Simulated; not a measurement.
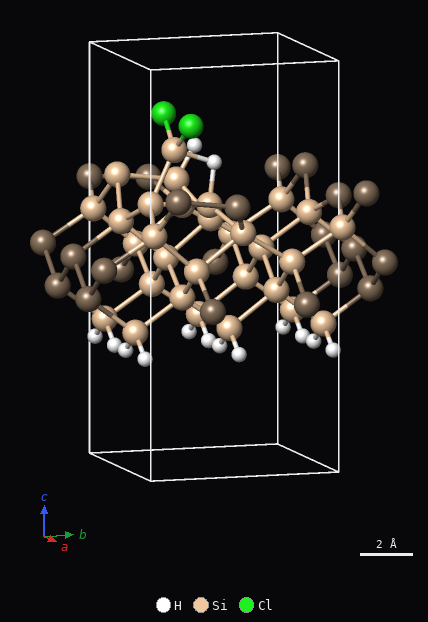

Figure 1. The structure as given in the input (ball-and-stick view of the cell of the calculation, with the vacuum cut short, seen slightly off an axis; neighbours outside the cell are drawn fainter). An atom can appear more than once, as a periodic image.

# Run report: Si$_{21}$H$_{10}$Cl$_{2}$, molecular dynamics (part 1 of 5)

The run: molecular dynamics of Si$_{21}$H$_{10}$Cl$_{2}$ (slab, 33 atoms in the cell). Method and program: DFT PBEsol, scalar-relativistic, plane waves, PAW, PAW set soft_1, no spin polarisation.

The input holds or restrains some coordinates. It belongs to a series of runs on one base structure; here: dynamics from the start.

### Input file
```yaml
crystal:
  lattice:
    - [7.67918, 0.0, 0.0]
    - [0.0, 7.67918, 0.0]
    - [0.0, 0.0, 20.254362]
  atoms:
    - { symbol: H, position: [0.409392, 0.0, 0.0493721] }
    - { symbol: H, position: [0.090608, 0.0, 0.0493721] }
    - { symbol: H, position: [0.909392, 0.0, 0.0493721] }
    - { symbol: H, position: [0.590608, 0.0, 0.0493721] }
    - { symbol: H, position: [0.409392, 0.5, 0.0493721] }
    - { symbol: H, position: [0.090608, 0.5, 0.0493721] }
    - { symbol: H, position: [0.909392, 0.5, 0.0493721] }
    - { symbol: H, position: [0.590608, 0.5, 0.0493721] }
    - { symbol: Si, position: [0.25, 0.0, 0.0921036] }
    - { symbol: Si, position: [0.75, 0.0, 0.0921036] }
    - { symbol: Si, position: [0.25, 0.5, 0.0921036] }
    - { symbol: Si, position: [0.75, 0.5, 0.0921036] }
    - { symbol: Si, position: [0.24979219, 0.25025403, 0.15490835] }
    - { symbol: Si, position: [0.7496332, 0.24976893, 0.15591666] }
    - { symbol: Si, position: [0.24998187, 0.74965617, 0.16041824] }
    - { symbol: Si, position: [0.74989919, 0.74979649, 0.16171819] }
    - { symbol: Si, position: [0.00099191, 0.24582164, 0.2197293] }
    - { symbol: Si, position: [0.49842713, 0.24598, 0.21971418] }
    - { symbol: Si, position: [0.00209847, 0.75232462, 0.23017139] }
    - { symbol: Si, position: [0.4978325, 0.75244158, 0.23014777] }
    - { symbol: Si, position: [0.02394876, 0.01237464, 0.29325698] }
    - { symbol: Si, position: [0.4761371, 0.01243256, 0.29324088] }
    - { symbol: Si, position: [0.01641531, 0.48708967, 0.29099079] }
    - { symbol: Si, position: [0.48339796, 0.48718666, 0.29084407] }
    - { symbol: Si, position: [0.2500219, 0.06633428, 0.37052218] }
    - { symbol: Si, position: [0.75004885, 0.08151949, 0.33947056] }
    - { symbol: Si, position: [0.25007885, 0.38059887, 0.35517709] }
    - { symbol: Si, position: [0.74970855, 0.3939945, 0.33278821] }
    - { symbol: H, position: [0.25093018, 0.47694307, 0.41996299] }
    - { symbol: H, position: [0.74774199, 0.42024605, 0.41508444] }
    - { symbol: Si, position: [0.75065621, 0.2074091, 0.44246623] }
    - { symbol: Cl, position: [0.96864499, 0.22493271, 0.50023139] }
    - { symbol: Cl, position: [0.53395862, 0.22127948, 0.5011609] }
basis:
  ecutwfc: 420.0
kpoints:
  mp_grid: { grid: [2, 2, 1] }
hamiltonian:
  xc: pbesol
  pseudopotentials: { kind: paw, paw: { folder: soft_1 } }
scf:
  occupations: { method: fermi_dirac, width: 0.02 }
  lower_state_search: "off"
md:
  timestep: 0.75
  n_steps: 140
  ensemble: nvt_langevin
  temperature: 900.0
  initial_velocities: maxwell_boltzmann
  seed: 39443
  friction: 0.05
  constraints: [{ sites: [0, 1, 2, 3, 4, 5, 6, 7, 8, 9, 10, 11] }]
```

Machine: 2 threads of Arm Neoverse V2, 24 GiB of memory available, shared host.

Command:
```bash
dft run input.yaml --threads 2 --pin off --max-ram 5120MiB --backend cpu --events-out ev --progress --plain --runs-dir out
```

### The program's output
```
Warning: md: disabling space-group detection — thermal motion breaks the input geometry's symmetry, so no spatial operation reduces the k-mesh or symmetrises the density; time reversal is kept, so that k and −k are solved as one point where they differ and the mesh holds both, and exact exchange and, on two spinor components, a DFT+U term hold to it where the run has them: on two components no moment then forms, and a state that bears one, which a typed moment (crystal.atoms[].spin; refused beside efield: under a hybrid functional) reaches, can lie lower, under hf by electronvolts; crystal.symmetry.detect: false (a key that needs symmetry detection or time reversal refuses this as the deck is read) with time_reversal: false beside it drops time reversal too
Warning: [file] the record states the generating functional pbe (its physics header spells it `PBE`), which answers neither for hamiltonian.xc's functional nor for the pbesol family's — results may be inconsistent (PPs are generated against a specific XC)
Warning: [file] the record states the generating functional pbe (its physics header spells it `PBE`), which answers neither for hamiltonian.xc's functional nor for the pbesol family's — results may be inconsistent (PPs are generated against a specific XC)
Warning: [file] the record states the generating functional pbe (its physics header spells it `PBE`), which answers neither for hamiltonian.xc's functional nor for the pbesol family's — results may be inconsistent (PPs are generated against a specific XC)
Engine: dft, aarch64-unknown-linux-gnu
Pseudopotentials: kind: paw
Pseudopotential: H, paw, valence charge 1, recommended cutoff 420 eV (normal), [file]
Pseudopotential: Si, paw, valence charge 4, recommended cutoff 420 eV (normal), [file]
Pseudopotential: Cl, paw, valence charge 7, recommended cutoff 420 eV (normal), [file]
Functional definition: PBEsol
  exchange = pbesol_x
  correlation = pbesol_c
Crystal: 33 atoms, lattice volume = 1194.396 Å³
Basis set: ecut = 420 eV, 23343 PW (Γ), exchange–correlation on 108×108×288 points (8 copies of the dense FFT grid, shifted against one another)
Bands: 87, of which v1, the nominal top of the filled ones, is band 54 counted from 1 (53 counted from 0)
Symmetry: 1 space group operations
k-points: 4
Non-local potential: H, projectors of the file, l = 0: 2, l = 1: 1
Non-local potential: Si, projectors of the file, l = 0: 2, l = 1: 2, l = 2: 1
Non-local potential: Cl, projectors of the file, l = 0: 2, l = 1: 2, l = 2: 1
PAW form: soft (Blöchl's): semilocal exchange-correlation on the pseudo side does not see the compensation charge
PAW frozen core: Si, regenerated for the run's functional, and the local potential with it (the file was generated under x = pbe(κ = 0.804, μ = 0.2195149727645171), c = pbe(β = 0.06672455060314922))
PAW frozen core: Cl, regenerated for the run's functional, and the local potential with it (the file was generated under x = pbe(κ = 0.804, μ = 0.2195149727645171), c = pbe(β = 0.06672455060314922))
PAW one-centre angular grid: H, 110 points (default); XC on 64 Gauss nodes
PAW one-centre angular grid: Si, 110 points (default); XC on 64 Gauss nodes
PAW one-centre angular grid: Cl, 110 points (default); XC on 64 Gauss nodes
Initial density: superposition of atomic densities (neutral atoms: chi_scale 0, normalization atom)
Initial wavefunctions: pseudopotential atomic-orbital guess
Functional: x = pbesol(κ = 0.804, μ = 0.12345679012345678), c = pbesol(β = 0.046)
SCF iter   1: F=—  HF=-15331.974371 eV  |F-HF|=—  |Δ(HF+E_count)|=         —  Δρ=3.82e-2  dr2=1.86e1  ethr=3.10e-3  ⟨swp⟩=9.8  Hψ=2337  notcnv=0  defer=52
preconditioner: auto → Resta (q_TF=auto, 1.828 Å⁻¹)  ε∞=2.6  [insulator: Δε(μ)=0.864 eV  Ē_g=8.677 eV  σ=0.020 eV  W_gap=1.00  n_scr=110 (ndim 8)  ℏωp=11.0 eV  f_vac=0.453  D(μ)=0.00/eV (n_scr^D=0)  ε∞_Penn≈2.6  vacuum switching on, ρ_ref=5.5e-3 e/Å³]
SCF iter   2: F=—  HF=-15327.274477 eV  |F-HF|=—  |Δ(HF+E_count)|=    4.70e0  Δρ=1.81e-2  dr2=3.97e0  ethr=3.10e-3  ⟨swp⟩=3.0  Hψ=604  notcnv=0  defer=114
SCF iter   3: F=—  HF=-15326.485982 eV  |F-HF|=—  |Δ(HF+E_count)|=   7.88e-1  Δρ=4.66e-3  dr2=2.99e0  ethr=3.10e-3  ⟨swp⟩=4.0  Hψ=492  notcnv=0  defer=114
SCF iter   4: F=—  HF=-15326.103276 eV  |F-HF|=—  |Δ(HF+E_count)|=   3.83e-1  Δρ=1.74e-3  dr2=1.53e-1  ethr=2.77e-3  ⟨swp⟩=3.8  Hψ=534  notcnv=0  defer=107
SCF iter   5: F=—  HF=-15326.105064 eV  |F-HF|=—  |Δ(HF+E_count)|=   1.79e-3  Δρ=8.27e-4  dr2=1.05e-2  ethr=1.41e-4  ⟨swp⟩=3.5  Hψ=391  notcnv=0  defer=107
SCF iter   6: F=—  HF=-15326.114092 eV  |F-HF|=—  |Δ(HF+E_count)|=   9.03e-3  Δρ=2.64e-4  dr2=2.55e-3  ethr=9.74e-6  ⟨swp⟩=2.5  Hψ=488  notcnv=0  defer=107
SCF iter   7: F=—  HF=-15326.114963 eV  |F-HF|=—  |Δ(HF+E_count)|=   8.71e-4  Δρ=9.45e-5  dr2=3.57e-4  ethr=2.36e-6  ⟨swp⟩=2.0  Hψ=384  notcnv=0  defer=107
SCF iter   8: F=—  HF=-15326.115079 eV  |F-HF|=—  |Δ(HF+E_count)|=   1.15e-4  Δρ=3.29e-5  dr2=2.83e-5  ethr=3.30e-7  ⟨swp⟩=2.0  Hψ=405  notcnv=0  defer=107
SCF iter   9: F=—  HF=-15326.115428 eV  |F-HF|=—  |Δ(HF+E_count)|=   3.49e-4  Δρ=1.09e-5  dr2=2.14e-6  ethr=2.62e-8  ⟨swp⟩=2.2  Hψ=501  notcnv=0  defer=107
SCF iter  10: F=—  HF=-15326.115430 eV  |F-HF|=—  |Δ(HF+E_count)|=   2.72e-6  Δρ=3.29e-6  dr2=3.23e-7  ethr=1.98e-9  ⟨swp⟩=2.0  Hψ=431  notcnv=0  defer=107
SCF iter  11: F=—  HF=-15326.115431 eV  |F-HF|=—  |Δ(HF+E_count)|=   2.30e-7  Δρ=1.28e-6  dr2=5.42e-8  ethr=2.99e-10  ⟨swp⟩=2.0  Hψ=411  notcnv=0  defer=107
SCF iter  12: F=-15326.115431 eV  HF=-15326.115431 eV  |F-HF|=7.57e-10  |Δ(HF+E_count)|=   2.44e-8  Δρ=4.42e-7  dr2=5.81e-9  ethr=3.06e-11  ⟨swp⟩=5.0  Hψ=1083  notcnv=0
SCF 1 converged in 12 iterations: F = -15326.115431 eV  dr2 = 5.81e-9
  greatest PAW one-centre occupation: 0.905 electrons in one spin orbital (limit 2), on the Cl atom at site 31 (counted from 0), in its partial waves of l = 0
md step     0: t =     0.00 fs  T =   900.0 K  F+E_penalty+E_count = -15326.11543073 eV  E_kin = 2.443014 eV  (12 SCF iters)
Initial density: handed on by an earlier stage of this run
Initial wavefunctions: those handed on with the density
iter 1 solved again at ethr=5.32e-6 eV; its pass at ethr=3.10e-3 eV (dr2=5.74e-3 eV) is discarded
SCF iter   1: F=—  HF=-15326.107219 eV  |F-HF|=—  |Δ(HF+E_count)|=         —  Δρ=8.58e-4  dr2=6.89e-3  ethr=5.32e-6  ⟨swp⟩=9.0  Hψ=2321  notcnv=0  defer=1
preconditioner: auto → Resta (q_TF=auto, 1.828 Å⁻¹)  ε∞=2.7  [insulator: Δε(μ)=0.715 eV  Ē_g=8.401 eV  σ=0.020 eV  W_gap=1.00  n_scr=110 (ndim 8)  ℏωp=11.0 eV  f_vac=0.485  D(μ)=0.00/eV (n_scr^D=0)  ε∞_Penn≈2.7  vacuum switching on, ρ_ref=5.1e-3 e/Å³]
SCF iter   2: F=—  HF=-15326.105770 eV  |F-HF|=—  |Δ(HF+E_count)|=   1.45e-3  Δρ=4.13e-4  dr2=1.30e-3  ethr=5.32e-6  ⟨swp⟩=2.2  Hψ=544  notcnv=0
SCF iter   3: F=—  HF=-15326.105584 eV  |F-HF|=—  |Δ(HF+E_count)|=   1.86e-4  Δρ=8.84e-5  dr2=4.19e-4  ethr=1.20e-6  ⟨swp⟩=2.5  Hψ=621  notcnv=0
SCF iter   4: F=—  HF=-15326.105537 eV  |F-HF|=—  |Δ(HF+E_count)|=   4.71e-5  Δρ=3.19e-5  dr2=9.20e-5  ethr=3.88e-7  ⟨swp⟩=2.0  Hψ=432  notcnv=0
SCF iter   5: F=—  HF=-15326.105640 eV  |F-HF|=—  |Δ(HF+E_count)|=   1.03e-4  Δρ=1.15e-5  dr2=2.49e-6  ethr=8.52e-8  ⟨swp⟩=1.8  Hψ=401  notcnv=0
SCF iter   6: F=—  HF=-15326.105872 eV  |F-HF|=—  |Δ(HF+E_count)|=   2.32e-4  Δρ=3.77e-6  dr2=3.15e-7  ethr=2.30e-9  ⟨swp⟩=2.0  Hψ=522  notcnv=0
SCF iter   7: F=—  HF=-15326.105872 eV  |F-HF|=—  |Δ(HF+E_count)|=   1.67e-7  Δρ=1.17e-6  dr2=3.57e-8  ethr=2.92e-10  ⟨swp⟩=2.0  Hψ=564  notcnv=0
SCF iter   8: F=-15326.105872 eV  HF=-15326.105872 eV  |F-HF|=2.84e-9  |Δ(HF+E_count)|=   1.84e-8  Δρ=4.11e-7  dr2=7.32e-9  ethr=3.06e-11  ⟨swp⟩=5.0  Hψ=1085  notcnv=0
SCF 2 converged in 8 iterations: F = -15326.105872 eV  dr2 = 7.32e-9
  greatest PAW one-centre occupation: 0.906 electrons in one spin orbital (limit 2), on the Cl atom at site 31 (counted from 0), in its partial waves of l = 0
[...]
md step     1: t =     0.75 fs  T =   933.1 K  F+E_penalty+E_count = -15326.10587217 eV  E_kin = 2.532777 eV  (8 SCF iters)
[... from here on the SCF iterations and repeated set-up lines of each step are left out, up to the last step ...]
md step     2: t =     1.50 fs  T =   933.6 K  F+E_penalty+E_count = -15326.08086109 eV  E_kin = 2.534275 eV  (7 SCF iters)
md step     3: t =     2.25 fs  T =   865.8 K  F+E_penalty+E_count = -15326.04145822 eV  E_kin = 2.350209 eV  (8 SCF iters)
md step     4: t =     3.00 fs  T =   860.9 K  F+E_penalty+E_count = -15325.98734206 eV  E_kin = 2.336838 eV  (8 SCF iters)
md step     5: t =     3.75 fs  T =   915.5 K  F+E_penalty+E_count = -15325.91746275 eV  E_kin = 2.485083 eV  (5 SCF iters)
md step     6: t =     4.50 fs  T =   823.8 K  F+E_penalty+E_count = -15325.84009405 eV  E_kin = 2.236097 eV  (5 SCF iters)
md step     7: t =     5.25 fs  T =   815.6 K  F+E_penalty+E_count = -15325.76312277 eV  E_kin = 2.213878 eV  (5 SCF iters)
md step     8: t =     6.00 fs  T =   743.3 K  F+E_penalty+E_count = -15325.68890196 eV  E_kin = 2.017741 eV  (6 SCF iters)
md step     9: t =     6.75 fs  T =   723.9 K  F+E_penalty+E_count = -15325.61813623 eV  E_kin = 1.964870 eV  (5 SCF iters)
md step    10: t =     7.50 fs  T =   773.8 K  F+E_penalty+E_count = -15325.54241720 eV  E_kin = 2.100491 eV  (8 SCF iters)
md step    11: t =     8.25 fs  T =   720.1 K  F+E_penalty+E_count = -15325.45991674 eV  E_kin = 1.954756 eV  (6 SCF iters)
md step    12: t =     9.00 fs  T =   754.7 K  F+E_penalty+E_count = -15325.37594182 eV  E_kin = 2.048483 eV  (6 SCF iters)
md step    13: t =     9.75 fs  T =   876.2 K  F+E_penalty+E_count = -15325.28032821 eV  E_kin = 2.378385 eV  (5 SCF iters)
md step    14: t =    10.50 fs  T =   909.7 K  F+E_penalty+E_count = -15325.16246112 eV  E_kin = 2.469279 eV  (5 SCF iters)
md step    15: t =    11.25 fs  T =   814.7 K  F+E_penalty+E_count = -15325.02831501 eV  E_kin = 2.211372 eV  (6 SCF iters)
md step    16: t =    12.00 fs  T =   746.9 K  F+E_penalty+E_count = -15324.89348159 eV  E_kin = 2.027533 eV  (6 SCF iters)
md step    17: t =    12.75 fs  T =   682.6 K  F+E_penalty+E_count = -15324.77990910 eV  E_kin = 1.852992 eV  (6 SCF iters)
md step    18: t =    13.50 fs  T =   747.7 K  F+E_penalty+E_count = -15324.70180044 eV  E_kin = 2.029637 eV  (6 SCF iters)
md step    19: t =    14.25 fs  T =   681.2 K  F+E_penalty+E_count = -15324.64499526 eV  E_kin = 1.849114 eV  (6 SCF iters)
md step    20: t =    15.00 fs  T =   722.7 K  F+E_penalty+E_count = -15324.59959623 eV  E_kin = 1.961633 eV  (8 SCF iters)
md step    21: t =    15.75 fs  T =   693.3 K  F+E_penalty+E_count = -15324.55070322 eV  E_kin = 1.881851 eV  (5 SCF iters)
md step    22: t =    16.50 fs  T =   705.6 K  F+E_penalty+E_count = -15324.48877202 eV  E_kin = 1.915278 eV  (5 SCF iters)
md step    23: t =    17.25 fs  T =   626.8 K  F+E_penalty+E_count = -15324.41238539 eV  E_kin = 1.701357 eV  (5 SCF iters)
md step    24: t =    18.00 fs  T =   630.5 K  F+E_penalty+E_count = -15324.33573814 eV  E_kin = 1.711554 eV  (6 SCF iters)
md step    25: t =    18.75 fs  T =   598.3 K  F+E_penalty+E_count = -15324.27112954 eV  E_kin = 1.624100 eV  (6 SCF iters)
md step    26: t =    19.50 fs  T =   615.6 K  F+E_penalty+E_count = -15324.22415868 eV  E_kin = 1.671105 eV  (6 SCF iters)
md step    27: t =    20.25 fs  T =   740.6 K  F+E_penalty+E_count = -15324.18362167 eV  E_kin = 2.010254 eV  (5 SCF iters)
md step    28: t =    21.00 fs  T =   786.9 K  F+E_penalty+E_count = -15324.13824091 eV  E_kin = 2.136099 eV  (5 SCF iters)
md step    29: t =    21.75 fs  T =   810.4 K  F+E_penalty+E_count = -15324.08594704 eV  E_kin = 2.199790 eV  (6 SCF iters)
md step    30: t =    22.50 fs  T =   703.0 K  F+E_penalty+E_count = -15324.01962799 eV  E_kin = 1.908148 eV  (8 SCF iters)
md step    31: t =    23.25 fs  T =   716.0 K  F+E_penalty+E_count = -15323.93924970 eV  E_kin = 1.943575 eV  (6 SCF iters)
md step    32: t =    24.00 fs  T =   734.7 K  F+E_penalty+E_count = -15323.85726675 eV  E_kin = 1.994205 eV  (5 SCF iters)
md step    33: t =    24.75 fs  T =   744.5 K  F+E_penalty+E_count = -15323.78836878 eV  E_kin = 2.020843 eV  (6 SCF iters)
md step    34: t =    25.50 fs  T =   710.1 K  F+E_penalty+E_count = -15323.74280297 eV  E_kin = 1.927568 eV  (6 SCF iters)
md step    35: t =    26.25 fs  T =   762.2 K  F+E_penalty+E_count = -15323.71521393 eV  E_kin = 2.069058 eV  (6 SCF iters)
md step    36: t =    27.00 fs  T =   833.1 K  F+E_penalty+E_count = -15323.69908579 eV  E_kin = 2.261431 eV  (6 SCF iters)
md step    37: t =    27.75 fs  T =   798.6 K  F+E_penalty+E_count = -15323.69367963 eV  E_kin = 2.167777 eV  (6 SCF iters)
md step    38: t =    28.50 fs  T =   812.0 K  F+E_penalty+E_count = -15323.69574967 eV  E_kin = 2.204078 eV  (5 SCF iters)
md step    39: t =    29.25 fs  T =   749.8 K  F+E_penalty+E_count = -15323.70136961 eV  E_kin = 2.035370 eV  (5 SCF iters)
md step    40: t =    30.00 fs  T =   776.4 K  F+E_penalty+E_count = -15323.72128053 eV  E_kin = 2.107637 eV  (8 SCF iters)
md step    41: t =    30.75 fs  T =   640.2 K  F+E_penalty+E_count = -15323.74547926 eV  E_kin = 1.737834 eV  (5 SCF iters)
md step    42: t =    31.50 fs  T =   590.9 K  F+E_penalty+E_count = -15323.77291345 eV  E_kin = 1.604095 eV  (5 SCF iters)
md step    43: t =    32.25 fs  T =   730.9 K  F+E_penalty+E_count = -15323.80768596 eV  E_kin = 1.983907 eV  (5 SCF iters)
md step    44: t =    33.00 fs  T =   671.2 K  F+E_penalty+E_count = -15323.84648657 eV  E_kin = 1.821881 eV  (6 SCF iters)
md step    45: t =    33.75 fs  T =   666.8 K  F+E_penalty+E_count = -15323.89082069 eV  E_kin = 1.810014 eV  (6 SCF iters)
md step    46: t =    34.50 fs  T =   671.3 K  F+E_penalty+E_count = -15323.93419711 eV  E_kin = 1.822123 eV  (6 SCF iters)
md step    47: t =    35.25 fs  T =   686.4 K  F+E_penalty+E_count = -15323.96833208 eV  E_kin = 1.863173 eV  (5 SCF iters)
md step    48: t =    36.00 fs  T =   707.5 K  F+E_penalty+E_count = -15323.99585687 eV  E_kin = 1.920550 eV  (5 SCF iters)
md step    49: t =    36.75 fs  T =   703.0 K  F+E_penalty+E_count = -15324.02367885 eV  E_kin = 1.908374 eV  (6 SCF iters)
md step    50: t =    37.50 fs  T =   787.2 K  F+E_penalty+E_count = -15324.05450483 eV  E_kin = 2.136954 eV  (7 SCF iters)
md step    51: t =    38.25 fs  T =   844.9 K  F+E_penalty+E_count = -15324.08586083 eV  E_kin = 2.293466 eV  (5 SCF iters)
md step    52: t =    39.00 fs  T =   935.5 K  F+E_penalty+E_count = -15324.13712303 eV  E_kin = 2.539383 eV  (5 SCF iters)
md step    53: t =    39.75 fs  T =   838.1 K  F+E_penalty+E_count = -15324.21061887 eV  E_kin = 2.275120 eV  (5 SCF iters)
md step    54: t =    40.50 fs  T =   876.4 K  F+E_penalty+E_count = -15324.27868251 eV  E_kin = 2.378819 eV  (5 SCF iters)
md step    55: t =    41.25 fs  T =   906.2 K  F+E_penalty+E_count = -15324.33897733 eV  E_kin = 2.459766 eV  (5 SCF iters)
```

The PBEsol dynamics run behind this (33 atoms in its input) took 17 min on 2 threads of Arm Neoverse V2. The machine was shared, and the program was a development build.
